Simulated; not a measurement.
**I(V) of Hf(0001) + 1 layer Sc(0001) / 4.0 Å vacuum / Hf(0001)**

Wanted: I(V), the biased transmission and the potential profile of Hf(0001) + 1 layer Sc(0001) / 4.0 Å vacuum / Hf(0001).

Method: plane-wave DFT, PBE, PAW files; density and current solved under bias between two reservoirs (Landauer), atoms on ideal sites; PAW set soft_1.

## Step 1: Set-up

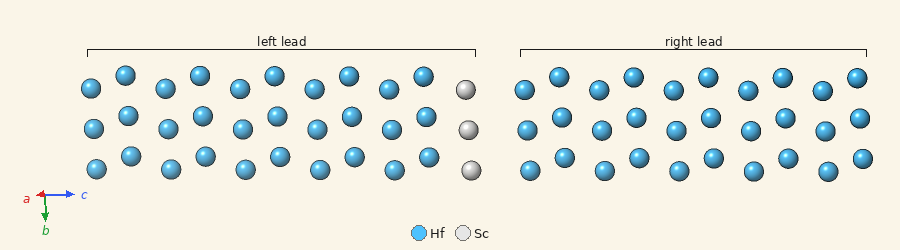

Start, viewed from the side, with the c axis across the page; hafnium blue, scandium white. 1×3×1 cells are drawn.

The cell holds 21 atoms: 20 Hf and 1 Sc. Its edges and angles: a = 3.197 Å, b = 3.197 Å, c = 66.196 Å, α = 90.0°, β = 90.0°, γ = 120.0°. It derives from Hf and Sc. Regions: left lead, 11 atoms (10 Hf and 1 Sc); right lead, 10 atoms (10 Hf). Vacuum lies along c.

## Step 2: Current against voltage

The density is solved on a 7×7 mesh with one point along the slab's normal, since vacuum closes the cell; the transmission takes a finer 16×16 mesh, because tunnelling weighs small parts of the zone. The current is taken at 300 K, and the energy step of 0.036 eV resolves that Fermi function; the density is filled with the wider smearing of 0.1 eV, which the coarser mesh needs. The outer part of each lead acts as a reservoir. Both signs of the bias are run because the two electrodes differ.

File input.yaml:

```yaml
crystal:
  lattice:
    - [3.1967, 0.0, 0.0]
    - [-1.59835, 2.7684234083, 0.0]
    - [0.0, 0.0, 66.1956371124]
  atoms:
    - { symbol: Hf, position: [0.3333333333, 0.6666666667, 0.1057471505] }
    - { symbol: Hf, position: [0.6666666667, 0.3333333333, 0.1439505746] }
    - { symbol: Hf, position: [0.3333333333, 0.6666666667, 0.1821539988] }
    - { symbol: Hf, position: [0.6666666667, 0.3333333333, 0.2203574229] }
    - { symbol: Hf, position: [0.3333333333, 0.6666666667, 0.258560847] }
    - { symbol: Hf, position: [0.6666666667, 0.3333333333, 0.2967642711] }
    - { symbol: Hf, position: [0.3333333333, 0.6666666667, 0.3349676953] }
    - { symbol: Hf, position: [0.6666666667, 0.3333333333, 0.3731711194] }
    - { symbol: Hf, position: [0.3333333333, 0.6666666667, 0.4113745435] }
    - { symbol: Hf, position: [0.6666666667, 0.3333333333, 0.4495779676] }
    - { symbol: Sc, position: [0.3333333333, 0.6666666667, 0.4899950892] }
    - { symbol: Hf, position: [0.3333333333, 0.6666666667, 0.5504220324] }
    - { symbol: Hf, position: [0.6666666667, 0.3333333333, 0.5886254565] }
    - { symbol: Hf, position: [0.3333333333, 0.6666666667, 0.6268288806] }
    - { symbol: Hf, position: [0.6666666667, 0.3333333333, 0.6650323047] }
    - { symbol: Hf, position: [0.3333333333, 0.6666666667, 0.7032357289] }
    - { symbol: Hf, position: [0.6666666667, 0.3333333333, 0.741439153] }
    - { symbol: Hf, position: [0.3333333333, 0.6666666667, 0.7796425771] }
    - { symbol: Hf, position: [0.6666666667, 0.3333333333, 0.8178460012] }
    - { symbol: Hf, position: [0.3333333333, 0.6666666667, 0.8560494254] }
    - { symbol: Hf, position: [0.6666666667, 0.3333333333, 0.8942528495] }
kpoints:
  mp_grid: { grid: [7, 7, 1] }
hamiltonian:
  xc: pbe
  pseudopotentials: { kind: paw, paw: { folder: soft_1 } }
scf:
  occupations: { method: fermi_dirac, width: 0.1 }
  max_iter: 80
output:
  current_voltage:
    leads: [[4, 6], [15, 17]]
    bias: [0.5, -0.5, 1.0, -1.0]
    kmesh: [16, 16]
    de: 0.036
    electrode_ends: [10, 11]
  write_potential: true
  write_density: true
  volumetric_format: npy
  elf: true
```

The run is started by

```bash
dft run input.yaml --threads 4 --pin off --max-ram 15360MiB --backend cpu --events-out ev --progress --plain --runs-dir out
```

Numbers of over 12 decimals in the logs are rounded to 6 here.

What it wrote:

```text
Engine: dft, x86_64-unknown-linux-gnu
Pseudopotentials: kind: paw
Pseudopotential: Hf, paw, valence charge 26, recommended cutoff 420 eV (normal), soft_1/Hf.paw
Pseudopotential: Sc, paw, valence charge 11, recommended cutoff 420 eV (normal), soft_1/Sc.paw
Functional definition: PBE
  parameter kappa = 0.804
  parameter beta = 0.066725
  exchange = pbe_x(kappa = kappa, mu = beta*pi^2/3)
  correlation = pbe_c(beta = beta)
Crystal: 21 atoms, lattice volume = 585.819 Å³
Basis set: ecut = 420 eV, 11609 PW (Γ)
Bands: 319, of which v1, the nominal top of the filled ones, is band 266 counted from 1 (265 counted from 0)
Symmetry: 6 space group operations
Space group: P3m1 (ITA 156), of the structure as read, at distance tolerance 8.4e-5 Å
k-points: 8 of 49 (time reversal used)
Non-local potential: Hf, projectors of the file, l = 0: 3, l = 1: 2, l = 2: 2, l = 3: 3
Non-local potential: Sc, projectors of the file, l = 0: 3, l = 1: 2, l = 2: 3, l = 3: 1
PAW form: soft (Blöchl's): semilocal exchange-correlation on the pseudo side does not see the compensation charge
PAW one-centre angular grid: Hf, 590 points (default); XC on 64 Gauss nodes
PAW one-centre angular grid: Sc, 590 points (default); XC on 64 Gauss nodes
Initial density: superposition of atomic densities (neutral atoms: chi_scale 0, normalization atom)
Initial wavefunctions: pseudopotential atomic-orbital guess
Functional: x = pbe(κ = 0.804, μ = 0.219515), c = pbe(β = 0.066725)
SCF iter   1: F=—  HF=-316582.725178 eV  |F-HF|=—  |Δ(HF+E_count)|=         —  Δρ=3.69e-2  dr2=2.18e2  ethr=3.10e-3  ⟨swp⟩=6.6  Hψ=8147  notcnv=0  defer=45
preconditioner: auto → LDOS  [metal: Δε(μ)=0.014 eV  Ē_g=16.517 eV  σ=0.100 eV  W_gap=0.03  n_scr=242 (ndim 8)  ℏωp=33.9 eV  f_vac=0.171  D(μ)=25.78/eV (n_scr^D=268)  β→1.0]
SCF iter   2: F=—  HF=-316580.655389 eV  |F-HF|=—  |Δ(HF+E_count)|=    2.07e0  Δρ=2.81e-2  dr2=3.73e2  ethr=3.10e-3  ⟨swp⟩=3.5  Hψ=5504  notcnv=0  defer=71
SCF iter   3: F=—  HF=-316577.462972 eV  |F-HF|=—  |Δ(HF+E_count)|=    3.19e0  Δρ=8.38e-3  dr2=9.37e0  ethr=3.10e-3  ⟨swp⟩=4.0  Hψ=6544  notcnv=0  defer=63
SCF iter   4: F=—  HF=-316577.292916 eV  |F-HF|=—  |Δ(HF+E_count)|=   1.70e-1  Δρ=2.68e-3  dr2=2.70e0  ethr=1.76e-3  ⟨swp⟩=2.8  Hψ=3300  notcnv=0  defer=63
SCF iter   5: F=—  HF=-316577.285953 eV  |F-HF|=—  |Δ(HF+E_count)|=   6.96e-3  Δρ=1.25e-3  dr2=2.67e-2  ethr=5.09e-4  ⟨swp⟩=2.2  Hψ=3049  notcnv=0  defer=64
SCF iter   6: F=—  HF=-316577.281998 eV  |F-HF|=—  |Δ(HF+E_count)|=   3.96e-3  Δρ=3.81e-4  dr2=3.55e-2  ethr=5.02e-6  ⟨swp⟩=2.1  Hψ=4666  notcnv=0  defer=64
SCF iter   7: F=—  HF=-316577.282207 eV  |F-HF|=—  |Δ(HF+E_count)|=   2.09e-4  Δρ=2.00e-4  dr2=2.39e-3  ethr=5.02e-6  ⟨swp⟩=1.1  Hψ=2494  notcnv=0  defer=64
SCF iter   8: F=—  HF=-316577.282183 eV  |F-HF|=—  |Δ(HF+E_count)|=   2.32e-5  Δρ=7.54e-5  dr2=1.83e-3  ethr=4.50e-7  ⟨swp⟩=2.1  Hψ=4285  notcnv=0  defer=64
SCF iter   9: F=—  HF=-316577.282202 eV  |F-HF|=—  |Δ(HF+E_count)|=   1.85e-5  Δρ=4.72e-5  dr2=4.99e-4  ethr=3.45e-7  ⟨swp⟩=1.1  Hψ=2488  notcnv=0  defer=64
SCF iter  10: F=—  HF=-316577.282174 eV  |F-HF|=—  |Δ(HF+E_count)|=   2.82e-5  Δρ=1.74e-5  dr2=1.14e-4  ethr=9.39e-8  ⟨swp⟩=1.5  Hψ=2792  notcnv=0  defer=64
SCF iter  11: F=—  HF=-316577.282166 eV  |F-HF|=—  |Δ(HF+E_count)|=   7.34e-6  Δρ=5.55e-6  dr2=2.28e-6  ethr=2.15e-8  ⟨swp⟩=1.8  Hψ=2530  notcnv=0  defer=64
SCF iter  12: F=—  HF=-316577.281773 eV  |F-HF|=—  |Δ(HF+E_count)|=   3.93e-4  Δρ=2.89e-6  dr2=5.30e-7  ethr=4.30e-10  ⟨swp⟩=3.1  Hψ=5037  notcnv=0  defer=64
SCF iter  13: F=-316577.281773 eV  HF=-316577.281773 eV  |F-HF|=2.47e-8  |Δ(HF+E_count)|=   8.29e-8  Δρ=1.39e-6  dr2=3.51e-8  ethr=1.88e-11  ⟨swp⟩=13.8  Hψ=14342  notcnv=0
SCF 1 converged in 13 iterations: F = -316577.281773 eV  dr2 = 3.51e-8
  greatest PAW one-centre occupation: 0.999 electrons in one spin orbital (limit 2), on the Hf atom at site 0 (counted from 0), in its partial waves of l = 0
bias +0 V, iteration  1: dr2 1.83e-1 eV, mean Fermi level 13.4660 eV
bias +0 V, iteration  2: dr2 7.61e-3 eV, mean Fermi level 13.4654 eV
bias +0 V, iteration  3: dr2 1.42e-3 eV, mean Fermi level 13.4656 eV
bias +0 V, iteration  4: dr2 1.10e-4 eV, mean Fermi level 13.4665 eV
bias +0 V, iteration  5: dr2 8.99e-6 eV, mean Fermi level 13.4665 eV
bias +0 V, iteration  6: dr2 1.27e-6 eV, mean Fermi level 13.4666 eV
bias +0 V, iteration  7: dr2 2.54e-7 eV, mean Fermi level 13.4667 eV
bias +0 V, iteration  8: dr2 3.82e-8 eV, mean Fermi level 13.4667 eV
bias +0.5 V, iteration  1: dr2 4.03e2 eV, mean Fermi level 13.4323 eV
bias +0.5 V, iteration  2: dr2 1.90e1 eV, mean Fermi level 13.4599 eV
bias +0.5 V, iteration  3: dr2 2.91e0 eV, mean Fermi level 13.4633 eV
bias +0.5 V, iteration  4: dr2 5.02e-2 eV, mean Fermi level 13.4632 eV
bias +0.5 V, iteration  5: dr2 1.39e-3 eV, mean Fermi level 13.4634 eV
bias +0.5 V, iteration  6: dr2 7.33e-4 eV, mean Fermi level 13.4632 eV
bias +0.5 V, iteration  7: dr2 7.82e-5 eV, mean Fermi level 13.4634 eV
bias +0.5 V, iteration  8: dr2 3.82e-5 eV, mean Fermi level 13.4634 eV
bias +0.5 V, iteration  9: dr2 1.21e-5 eV, mean Fermi level 13.4634 eV
bias +0.5 V, iteration 10: dr2 1.43e-6 eV, mean Fermi level 13.4634 eV
bias +0.5 V, iteration 11: dr2 5.30e-8 eV, mean Fermi level 13.4634 eV
bias -0.5 V, iteration  1: dr2 2.63e0 eV, mean Fermi level 13.4806 eV
bias -0.5 V, iteration  2: dr2 5.91e-1 eV, mean Fermi level 13.4804 eV
bias -0.5 V, iteration  3: dr2 3.02e-2 eV, mean Fermi level 13.4806 eV
bias -0.5 V, iteration  4: dr2 1.48e-3 eV, mean Fermi level 13.4808 eV
bias -0.5 V, iteration  5: dr2 3.96e-4 eV, mean Fermi level 13.4805 eV
bias -0.5 V, iteration  6: dr2 4.49e-5 eV, mean Fermi level 13.4807 eV
bias -0.5 V, iteration  7: dr2 5.34e-6 eV, mean Fermi level 13.4807 eV
bias -0.5 V, iteration  8: dr2 6.85e-7 eV, mean Fermi level 13.4807 eV
bias -0.5 V, iteration  9: dr2 5.55e-8 eV, mean Fermi level 13.4807 eV
bias +1 V, iteration  1: dr2 1.25e1 eV, mean Fermi level 13.4590 eV
bias +1 V, iteration  2: dr2 1.18e0 eV, mean Fermi level 13.4567 eV
bias +1 V, iteration  3: dr2 1.64e-1 eV, mean Fermi level 13.4573 eV
bias +1 V, iteration  4: dr2 4.44e-2 eV, mean Fermi level 13.4562 eV
bias +1 V, iteration  5: dr2 3.63e-3 eV, mean Fermi level 13.4562 eV
bias +1 V, iteration  6: dr2 9.26e-4 eV, mean Fermi level 13.4564 eV
bias +1 V, iteration  7: dr2 2.89e-4 eV, mean Fermi level 13.4563 eV
bias +1 V, iteration  8: dr2 2.50e-5 eV, mean Fermi level 13.4564 eV
bias +1 V, iteration  9: dr2 3.14e-6 eV, mean Fermi level 13.4563 eV
bias +1 V, iteration 10: dr2 3.77e-7 eV, mean Fermi level 13.4563 eV
bias +1 V, iteration 11: dr2 1.27e-7 eV, mean Fermi level 13.4563 eV
bias +1 V, iteration 12: dr2 2.72e-8 eV, mean Fermi level 13.4563 eV
bias -1 V, iteration  1: dr2 1.41e0 eV, mean Fermi level 13.4797 eV
bias -1 V, iteration  2: dr2 4.42e-1 eV, mean Fermi level 13.4798 eV
bias -1 V, iteration  3: dr2 9.98e-2 eV, mean Fermi level 13.4825 eV
bias -1 V, iteration  4: dr2 7.09e-2 eV, mean Fermi level 13.4805 eV
bias -1 V, iteration  5: dr2 1.80e-2 eV, mean Fermi level 13.4806 eV
bias -1 V, iteration  6: dr2 3.39e-3 eV, mean Fermi level 13.4810 eV
bias -1 V, iteration  7: dr2 4.80e-4 eV, mean Fermi level 13.4811 eV
bias -1 V, iteration  8: dr2 3.33e-5 eV, mean Fermi level 13.4812 eV
bias -1 V, iteration  9: dr2 5.81e-6 eV, mean Fermi level 13.4811 eV
bias -1 V, iteration 10: dr2 8.49e-7 eV, mean Fermi level 13.4811 eV
bias -1 V, iteration 11: dr2 8.51e-8 eV, mean Fermi level 13.4811 eV
transmission: 111 of 1110 steps passed
transmission: 222 of 1110 steps passed
[...]
transmission: 1110 of 1110 steps passed
WARN: The output density's exchange-correlation potential varies sharply where the density is thin. Do not read a vacuum level from v_tot or v_xc, or from such a field of the output density. On a cell that repeats whose density bears no net charge and no dipole along the vacuum's axis use v_es (v_loc + v_h of the components); under efield.dipole_correction with no amplitude use v_es + v_field, which holds any externa [...]
SCF converged after 13 iterations
Free energy (F): -316577.281773 eV
Harris-Foulkes:  -316577.281773 eV  (|F-HF|=2.47e-8)
Internal energy: -316576.562759 eV  (E = F + TS)
E sigma→0 (E₀):  -316576.922266 eV
Entropy (-TS):   -0.719014 eV (-34.239 meV/atom)
Fermi energy:    13.472421 eV
--- Per-component energies (eV) ---
  E_band       = -2752.257318
  E_kinetic    = 8375.150325
  E_local      = -901826.332127  (includes V_loc(G=0)·N_el)
  E_nonlocal   = 1299.696564
  E_hartree    = 447960.392383
  E_xc         = -5412.034150
  E_vxc        = -5194.102725  (∫ρ·V_xc dr)
  E_paw        = -154916.555336  (= ΣΔE_a)
  E_vpaw       = -1327.455914  (= ΣTr[D̂ρ^β])
  E_aug_tail   = 0.001660  (compensation charges beyond the density's cutoff)
  E_ewald      = 287943.117920
  E_smearing   = -0.719014  (= −TS)
  E_closure    = -0.000000  (closes the sum)
  Σ components = -316577.281773   (vs F -316577.281773, Δ=0.00e0)
--- Band table (eV; the first three rows and the last of 8) ---
  k-point 0: bands = [... 262 lower, 14.4491, 14.4491, 14.4493, 14.4493, 14.4537, 14.4537, 14.4570, 14.4570, ... 49 higher]
  k-point 1: bands = [... 262 lower, 13.7343, 13.8368, 13.8970, 13.9121, 13.9898, 14.0410, 14.0961, 14.1830, ... 49 higher]
  k-point 2: bands = [... 262 lower, 12.9868, 13.0973, 13.3739, 13.3745, 13.4185, 13.8008, 13.8597, 13.8889, ... 49 higher]
  k-point 7: bands = [... 262 lower, 12.7382, 13.0040, 13.1209, 13.1567, 13.1744, 13.2565, 13.2978, 13.3435, ... 49 higher]
--- Current–voltage curve ---
  leads      : [4, 6] from 7.00 to 29.76 and [15, 17] from 36.44 to 59.20 Å, reservoirs outside 21.48 and 44.71
  electrodes : end at 32.44 and 36.44 Å
  density    : 394 bands, filled at a thermal energy of 1.000e-1 eV; current at 300 K
  bias (V)   current (A)   every other point   every other energy   edges, levels   drop (V)   electrons moved   misfit (meV)   iterations
        +0      0.0000e0            0.0000e0             0.0000e0        0.0000e0     +0.000            0.00e0           41.2   8
      +0.5     1.2375e-6           9.2289e-7            1.2412e-6       1.1007e-8     +0.431           1.16e-3           92.3   11
      -0.5    -2.0362e-6          -1.4829e-6           -2.0431e-6       1.8969e-8     -0.413           3.66e-3           63.6   9
        +1     3.6269e-6           1.8103e-6            3.6189e-6       2.7960e-8     +0.824           2.47e-3          154.5   12
        -1    -4.4645e-6          -2.9246e-6           -4.4486e-6       5.2200e-8     -0.815           5.60e-3           92.8   11
  At 0 V the conductance is 6.4729e-6 S, 7.3141e13 S/m².
```

The job ended after 17 min (4 threads of Intel Xeon Platinum 8559C (Emerald Rapids), shared host; peak memory 5.5 GiB).

This step gave:

```yaml
free_energy: -316577.2818 eV
energy_at_zero_smearing: -316576.9223 eV
fermi_energy: 13.47 eV
conductance_at_0_v: 7.31e13 S/m²
conductance_at_0_v_per_cell: 0.08354 G₀
current_at_0p5_v: 1.24e-6 A
voltage_drop_at_0p5_v: 0.4305 V
current_at_minus_0p5_v: -2.04e-6 A
voltage_drop_at_minus_0p5_v: -0.4131 V
current_at_1_v: 3.63e-6 A
voltage_drop_at_1_v: 0.8235 V
current_at_minus_1_v: -4.46e-6 A
voltage_drop_at_minus_1_v: -0.8145 V
cell_area: 8.850 Å²
i_v_at_the_lowest_positive_bias_per_cell: 0.03194 G₀
```

Cell area 8.850 Å². The current through one cell, I by bias:

```
bias (V)  current through one cell, I (μA)
  -1.000                             -4.46
  -0.500                             -2.04
   0.000                                 0
   0.500                              1.24
   1.000                              3.63
```

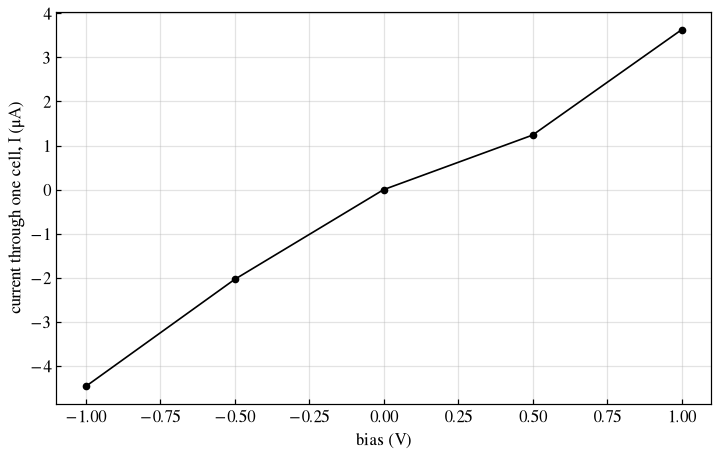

Current through one cell, I against bias.

Curves for up to five of the biases; the window between the two Fermi levels is ±V/2. Transmission per spin, zone mean against energy, zero at the mean Fermi level; read off at these points:

```
energy (eV)     0 V   0.5 V  -0.5 V     1 V    -1 V
      -0.70       -       -       -  0.0210  0.0515
      -0.60       -       -       -  0.0364  0.0331
      -0.50       -  0.0571  0.0430  0.0411  0.0696
      -0.47       -  0.0663  0.0297  0.0336  0.0757
      -0.40       -  0.0235  0.0341  0.0746  0.0801
      -0.30       -  0.0167  0.0227  0.0652  0.0786
      -0.20  0.0681  0.0146  0.0153  0.0449  0.0478
      -0.10  0.0734  0.0288  0.0605  0.0726  0.0626
      -0.07  0.0917  0.0324  0.0595  0.0745  0.0544
      -0.04  0.0927  0.0304  0.0541  0.0404  0.0537
       0.00  0.0838  0.0295  0.0631  0.0617  0.0363
       0.10  0.0749  0.0331  0.0822  0.0650  0.0639
       0.18  0.0933  0.0542  0.0552  0.0378  0.0577
       0.20   0.114  0.0528  0.0526  0.0452  0.0608
       0.30       -  0.0312  0.0464  0.0201  0.0476
       0.40       -  0.0392  0.0553  0.0231  0.0441
       0.50       -   0.105   0.170  0.0165  0.0533
       0.60       -       -       -  0.0213  0.0250
       0.70       -       -       -  0.0572  0.0768
```

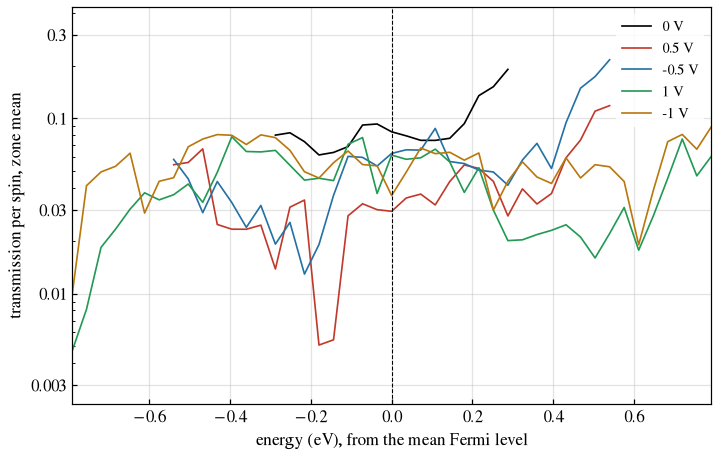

Transmission per spin, zone mean against energy.

(Part 1 of 2 ends here.)

[Logs are printed without paths, hosts, clocks, repeated set-up lines and the standing remarks that a program may print on its own settings, such as how far it seeks lower states.]

[Hosts, paths, dates, database ids (printed as entryN), source tags and the programs' standing remarks are cut or masked in the printed files.]
